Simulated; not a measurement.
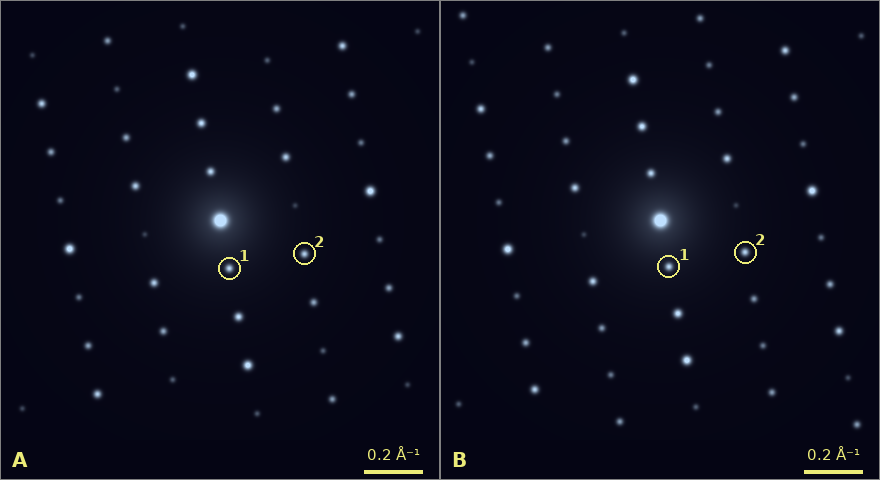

Kinematic electron diffraction patterns (300 kV, B = 0.5 Å², same scale) along [010] of the run's own cell, for the start and the end of one relaxation of HfCuSi3 with DFT PBE, scalar-relativistic, plane waves, PAW. k mesh 10×10×6. The start is a generated model structure, and the relaxation ends in the nearest stationary point of its symmetry, not necessarily the ground state. Spot 1 is 0 0 -1 and spot 2 is -1 0 -1 in both.

Start structure:

```yaml
crystal:
  lattice:
    - [3.75607, 0.00000, 0.00000]
    - [0.00000, 3.75607, 0.00000]
    - [0.00000, 0.00000, 5.83287]
  atoms:
    - { symbol: Hf, position: [0.00000, 0.00000, 0.01922] }
    - { symbol: Si, position: [0.50000, 0.50000, 0.03840] }
    - { symbol: Si, position: [0.00000, 0.50000, 0.37818] }
    - { symbol: Si, position: [0.50000, 0.00000, 0.37818] }
    - { symbol: Cu, position: [0.50000, 0.50000, 0.64602] }
```

> Which pattern belongs to the start structure, and which to the relaxed one?

A is the start: its cell gives d(1) = 5.833 Å, d(2) = 3.158 Å and an angle of 57.2°. B is the relaxed structure, with d(1) = 6.039 Å (+3.5 %), d(2) = 3.162 Å (+0.1 %) and 58.4°.

> What did the relaxation do to the structure and the energy?

The volume changed by +1.1 % to 16.64 Å³ an atom; with the mean shift removed, the atoms moved by up to 0.10 Å relative to the cell; the space group stayed P4mm (No. 99); the free energy fell by 5.5 meV an atom. Relaxed cell: a = 3.712 Å, b = 3.712 Å, c = 6.039 Å, α = 90.00°, β = 90.00°, γ = 90.00°.

Run time: the PBE cell relaxation behind this (5 atoms in its input) took 3.4 min (wall time) on one thread of Arm Neoverse V2, with a peak memory of 0.47 GiB. The command was `dft run input.yaml --threads 1 --pin off --max-ram 2560MiB --backend cpu --events-out ev --progress --plain --runs-dir out`. The host was shared, and the program was a development build.
